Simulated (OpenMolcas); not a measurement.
**Single-point calculation, with input and output: O2 (charge −1) (part 1 of 2)**

O2 (superoxide), charge −1, multiplicity 2, SMILES [O][O-], computed with HF/ANO-R0, ROHF, sfX2C (OpenMolcas 26.06).

The geometry comes from this level: GFN2-xTB.

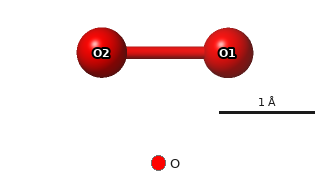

*The structure (ball-and-stick view, seen on its broad side; atoms are numbered from 1 in the order of the input).*

**Key numbers**

```csv
quantity,value
outcome,converged
total energy,−149.379871 hartree
basis functions,10
hardware,"1 thread of Intel Xeon (Granite Rapids), 32 GiB of memory available, shared host"
wall time,1.9 s
peak memory,0.38 GiB
```

**The input**
```
* O2 Hartree-Fock

&GATEWAY
 Coord
 2
 bohr
 O      0.00000000     0.00000000     0.00000000
 O      0.00000000     0.00000000     2.53502980
 Basis = ANO-R0
 Group = NoSym

&SEWARD

&SCF
 UHF
 Charge = -1
 Spin = 2
 PrOrbitals = 0

&RASSCF
 FileOrb = $Project.UnaOrb
 Spin = 2
 Nactel = 1 0 0
 Inactive = 8
 Ras2 = 1
 OutOrbitals = Canonical
 OrbListing = Nothing
```

Command:
```bash
export MOLCAS_MEM=1860
pymolcas step1.inp > step1.log
```

**The program's output**
```
--- Start Module: gateway ---

                                              &GATEWAY

                       available to each process: 1.9 GB of memory, 1 thread

++    Symmetry information:
      ---------------------

                    Character Table for C1

                             E
                    a        1  x, y, xy, Rz, z, xz, Ry, yz, Rx, I
--

++    Basis set information:
      ----------------------

      Basis set label: O.ANO-R...2S1P.

      Electronic valence basis set:
      ------------------
      Associated Effective Charge   8.000000 au
      Associated Actual Charge      8.000000 au
      Nuclear Model: Finite nucleus - Gaussian distribution
        Gaussian exponent, Xi/bohr**(-2):  5.86314E+08

      Shell  nPrim  nBasis  Cartesian Spherical Contaminant
         s      13       2        X
         p       8       1        X
--

++    Molecular structure info:
      -------------------------

                    ************************************************
                    **** Cartesian Coordinates / bohr, angstrom ****
                    ************************************************

     Center  Label                x              y              z                     x              y              z
        1      O1               0.000000       0.000000       0.000000              0.000000       0.000000       0.000000
        2      O2               0.000000       0.000000       2.535030              0.000000       0.000000       1.341480
--

            Nuclear Potential Energy             25.24625154 au

--- Stop Module: gateway /rc=_RC_ALL_IS_WELL_ ---

--- Start Module: seward ---

                                              &SEWARD

                       available to each process: 1.9 GB of memory, 1 thread

               SEWARD will generate:
                  Multipole Moment integrals up to order  2
                  Kinetic Energy integrals
                  Nuclear Attraction integrals (finite nuclei - Gaussian type)
                  One-Electron Hamiltonian integrals
                  Velocity integrals
                  Relativistic X2C integrals
                  Orbital angular momentum around (  0.0000   0.0000   1.2675 )
                  Velocity quadrupole around (  0.0000   0.0000   1.2675 )
                  Atomic mean-field integrals
                  Two-Electron Repulsion integrals

                   Integrals are discarded if absolute value <: 1.00E-14
                   Integral cutoff threshold is set to       <: 1.00E-16

            Nuclear Potential Energy             25.24625154 au

      Basis set specifications :
      Symmetry species         a
      Basis functions           10

--- Stop Module: seward /rc=_RC_ALL_IS_WELL_ ---

--- Start Module: scf ---

                                                &SCF

                       available to each process: 1.9 GB of memory, 1 thread

++    Input section:
      --------------

      Header of the integral files:

      Cartesian coordinates in angstrom:
      -----------------------------------------------------
      No.  Label        X            Y            Z
      -----------------------------------------------------
       1   O1         0.00000000   0.00000000   0.00000000
       2   O2         0.00000000   0.00000000   1.34148000
      -----------------------------------------------------
      Nuclear repulsion energy =   25.24625154
--

++    Orbital specifications:
      -----------------------

      Symmetry species               1
                                     a
      Frozen orbitals                0
      Start temperature = 0.500
      End temperature   = 0.010
      Temperature Factor= 0.460
      Deleted orbitals               0
      Total number of orbitals      10
      Number of basis functions     10
--

      Molecular charge                          -1.000

++    Optimization specifications:
      ----------------------------

      SCF Algorithm: Conventional USCF
      D(i)-D(i-1) density differences are used
      Number of density matrices in core                 5
      Maximum number of NDDO SCF iterations            400
      Maximum number of HF SCF iterations              400
      Threshold for SCF energy change             1.00E-09
      Threshold for density matrix                1.00E-04
      Threshold for Fock matrix                   1.50E-04
      Threshold for linear dependence             1.00E-09
      Threshold at which DIIS is turned on        1.50E-01
      Maximum depth in the DIIS procedure                5
      Maximum depth in the BFGS Hessian update          30
      Threshold at which QNR/C2DIIS is turned on  7.50E-02
      Threshold for Norm(delta) (QNR/C2DIIS)      1.00E-03
      All orbitals punched on: UHFORB
--

      Input vectors read from INPORB
      Orbital file label: *Guess orbitals

++ Convergence information
                               UHF SCF        iterations: Energy and convergence statistics

Iter     Tot. SCF        One-elec.       Two-elec.     Energy      Max Dij or  Max Fij      DNorm      TNorm      AccCon     Time
         Energy          Energy          Energy        Change      Delta Norm                                                in Sec.
   1  -147.744991996  -269.064390043    96.073146504   0.00E+00    1.76E-02*   6.24E-02*    6.03E+00   3.62E+01   None         0.
   2  -148.497935605  -268.647305038    94.903117889  -7.53E-01*   7.80E-03*   1.65E-02*    1.84E+00   3.59E+01   EDIIS        0.
   3  -149.105260930  -268.219873361    93.868360888  -6.07E-01*   7.77E-03*   1.96E-02*    1.63E+00   3.58E+01   EDIIS        0.
   4  -149.237371972  -268.139915377    93.656291862  -1.32E-01*   4.53E-03*   7.28E-03*    3.91E-01   3.57E+01   EDIIS        0.
   5  -149.237856806  -268.135598470    93.651490121  -4.85E-04*   1.49E-03*   1.18E-03*    9.39E-03   3.57E+01   EDIIS        0.
   6  -149.237857993  -268.134544709    93.650435173  -1.19E-06*   5.12E-04*   4.05E-04*    2.93E-03   3.57E+01   EDIIS        0.
   7  -149.237858141  -268.134277825    93.650168142  -1.48E-07*   1.88E-04*   1.48E-04     1.05E-03   3.57E+01   EDIIS        0.
   8  -149.237858174  -268.134209322    93.650099605  -3.29E-08*   7.24E-05    5.72E-05     4.12E-04   3.57E+01   EDIIS        0.
 DIIS_I optimization failed!
 DIIS_I optimization failed!
   9  -149.237858172  -268.134191354    93.650081639   1.80E-09*   7.35E-01*   7.30E-01*    1.72E-04   3.57E+01   EDIIS        0.
  10  -149.254926182  -267.857846624    93.356668899  -1.71E-02*   7.29E-01*   5.63E-01*    4.53E+00   4.06E+01   EDIIS        0.
  11  -149.315122600  -268.459535397    93.898161255  -6.02E-02*   3.90E-01*   1.48E-01*    1.71E+00   4.07E+01   EDIIS        0.
  12  -149.427978278  -268.597928948    93.923699128  -1.13E-01*   1.54E-01*   1.07E-01*    1.68E+00   4.08E+01   EDIIS        0.
  13  -149.397479618  -268.675078720    94.031347559   3.05E-02*   1.43E-01*   4.69E-03*    3.40E-01   4.08E+01   EDIIS        0.
  14  -149.395960843  -268.678157180    94.035944794   1.52E-03*   1.43E-01*   9.41E-06     3.17E-01   4.08E+01   EDIIS        0.

       Fermi aufbau procedure completed!
      nOcc(alpha)=    9
      nOcc(beta) =    8

  15  -149.395957786  -268.678163361    94.035954033   3.06E-06*   5.63E-02*   3.95E-02*    3.17E-01   4.08E+01   c2DIIS       0.
  16  -149.382664679  -268.702987694    94.074071472   1.33E-02*   2.23E-02*   1.55E-02*    1.22E-01   4.08E+01   QNRc2DIIS    0.
  17  -149.377193556  -268.712326107    94.088881009   5.47E-03*   1.43E-02*   6.07E-03*    4.76E-02   4.08E+01   QNRc2DIIS    0.
  18  -149.373613957  -268.718227224    94.098361724   3.58E-03*   4.87E-05    4.26E-05     3.04E-02   4.08E+01   QNRc2DIIS    0.
  19  -149.373621395  -268.718248308    94.098375370  -7.44E-06*   1.11E-05    6.57E-06     8.76E-05   4.08E+01   QNRc2DIIS    0.
  20  -149.373618857  -268.718247524    94.098377123   2.54E-06*   2.39E-06    1.82E-06     2.15E-05   4.08E+01   QNRc2DIIS    0.
  21  -149.373619408  -268.718247708    94.098376757  -5.50E-07*   1.99E-10    2.23E-10     4.64E-06   4.08E+01   QNRc2DIIS    0.
  22  -149.373619408  -268.718247708    94.098376757   2.32E-11*   3.70E-10    4.48E-11     2.81E-10   4.08E+01   QNRc2DIIS    0.
  23  -149.373619408  -268.718247708    94.098376757   1.82E-12*   1.31E-11    1.58E-11     4.21E-10   4.08E+01   QNRc2DIIS    0.
  24  -149.373619408  -268.718247708    94.098376757  -2.44E-12    6.53E-12    2.81E-12     2.58E-11   4.08E+01   QNRc2DIIS    0.

       Convergence after  24 Iterations
--

 *****************************************************************************************************************************
 *                                             SCF/KS-DFT Program, Final results                                             *
 *                                                       Final Results                                                       *
 *****************************************************************************************************************************

::    Total SCF energy                               -149.3736194075
      One-electron energy                            -268.7182477080
      Two-electron energy                              94.0983767574
      Nuclear repulsion energy                         25.2462515431
      Kinetic energy (interpolated)                   156.6277072896
      Virial theorem                                    0.9536857941
      Total spin, S(S+1)                                1.3233245692
      Total spin, S                                     0.7543223546
      Max non-diagonal density matrix element           0.0000000000
      Max non-diagonal Fock matrix element              0.0000000000

      No orbitals printed

++    Static properties:
      ------------------

      LoProp Charges per center

                   O1       O2
      Nuclear      8.0000   8.0000
      Electronic  -8.5000  -8.5000

      Total       -0.5000  -0.5000
--

      No orbitals printed

++    Molecular charges:
      ------------------

      Mulliken charges per centre
      ---------------------------

                            O1                      O2
                     alpha        beta       alpha        beta
      Total        4.5000      4.0000      4.5000      4.0000
      Total              8.5000                  8.5000

      Charge           -0.5000                 -0.5000

      Total electronic charge=   17.000000

      Total            charge=   -1.000000
--

++    Static properties:
      ------------------

      LoProp Charges per center

                   O1       O2
      Nuclear      8.0000   8.0000
      Electronic  -8.5000  -8.5000

      Total       -0.5000  -0.5000
--

++    Natural Bond Order analysis
      ---------------------------
      Based on LoProp computed density
      -------------------------------------------------------------------------------------
      Atom A       Atom B       Bond Order
      -------------------------------------------------------------------------------------
      NBO located      0.998 non-bonded electrons on atom O1
      NBO located      0.987 non-bonded electrons on atom O1
      NBO located      0.998 non-bonded electrons on atom O2
      NBO located      0.987 non-bonded electrons on atom O2
      The remaining    4.457 electrons are to be considered as diffuse
--

++    Molecular orbitals:
      -------------------

      Title: Natural orbitals

      Molecular orbitals for symmetry species 1: a
```
